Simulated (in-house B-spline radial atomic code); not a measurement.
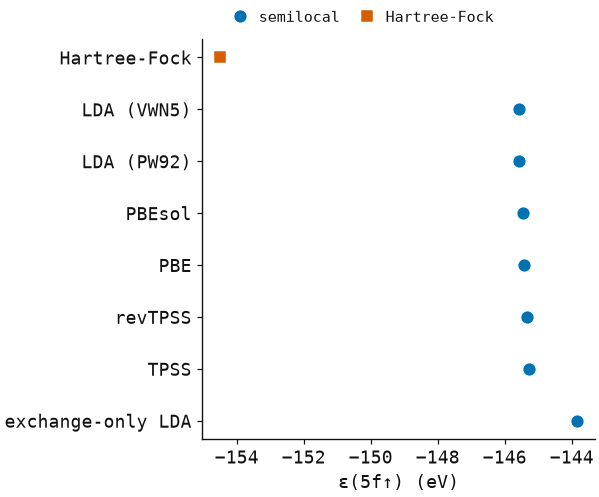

The americium ion Am¹⁰⁺; electrons: [Xe] 4f14 5d10 5f3 6s2 6p2 (high spin). All runs are scalar-relativistic, spin-polarised and spherical, computed with an in-house B-spline radial code (spin-free X2C). Hartree-Fock is the average over the configuration. The plot shows the eigenvalue (eV) of the 5f up orbital by 8 methods.

### Rank the methods.

The deepest is Hartree-Fock (−154.5) and the shallowest exchange-only LDA (−143.8), a spread of 10.7 eV. In order (eV): Hartree-Fock (−154.5), LDA (VWN5) (−145.6), LDA (PW92) (−145.6), PBEsol (−145.5), PBE (−145.4), revTPSS (−145.3), TPSS (−145.3), exchange-only LDA (−143.8). On the whole, exact exchange removes self-interaction and deepens occupied levels.

Run times: 8 timed runs behind this took 0.34 to 0.71 s of wall time each (median 0.43 s), on one thread (processor not recorded).
